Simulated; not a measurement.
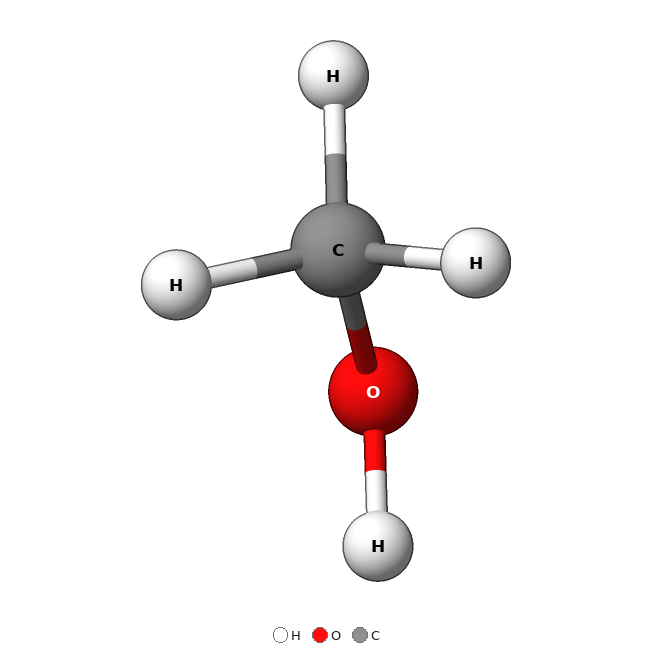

Sticks follow a distance rule. Harmonic vibrations computed with RKS PBE0-D4/def2-TZVP at a stationary point of the same level.

Q: Is this a minimum or a saddle point?

A: A minimum: no imaginary frequency, and the lowest mode lies at 307 cm⁻¹.

Q: List the wavenumbers.

A: 12 modes: 307, 1064, 1108, 1174, 1374, 1477, 1490, 1505, 3005, 3057, 3131, 3879 cm⁻¹.

Timing: the PBE0-D4/def2-TZVP vibrational analysis behind this (6 atoms in its input) took 10 s of wall time on 4 threads of Arm Neoverse V1. The host was shared, and the program was a development build.
